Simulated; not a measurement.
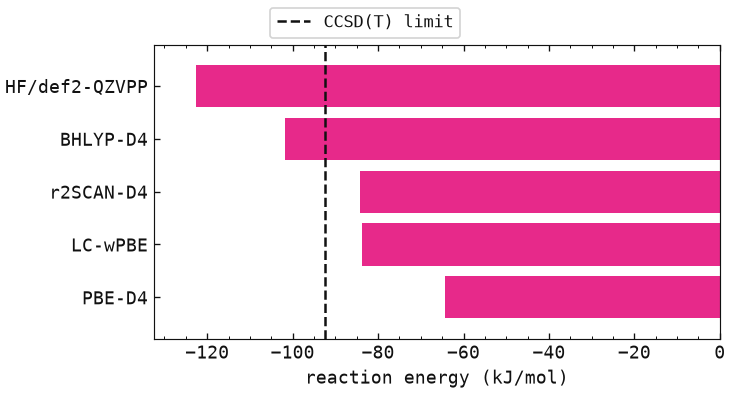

Electronic reaction energy of CH₉NSi₂ (CN[SiH2][SiH3]) + BNH₄O (NBO) → BSiNH₆O (NBO[SiH3]) + CH₇NSi (CN[SiH3]) (SMILES in brackets) at several levels (functionals in def2-TZVPP unless a basis is named), isolated molecules at PBE0-D4 triple-zeta geometries, minima by their frequencies, no zero-point or thermal terms. The line is frozen-core CCSD(T) at the basis limit (MP2 extrapolated from triple and quadruple zeta, plus CCSD(T) less MP2 in a smaller set). No dispersion term is added to LC-wPBE.

### What do zero-point energy and temperature add?

Zero-point change −3.9 kJ/mol; at 298.15 K and 1 bar the CCSD(T) limit plus thermal terms gives an enthalpy of reaction of −96.9 and a free energy of −97.0 kJ/mol (harmonic PBE0-D4 modes, ideal gas).

### Give the values.

```csv
level,kJ/mol,less CCSD(T) limit
HF/def2-QZVPP,−122.7,−30.4
BHLYP-D4,−101.8,−9.5
r2SCAN-D4,−84.2,8.1
LC-wPBE,−83.9,8.5
PBE-D4,−64.4,28.0
CCSD(T) limit,−92.3,0.0
```

Known limits of this run: one conformer of each flexible molecule.
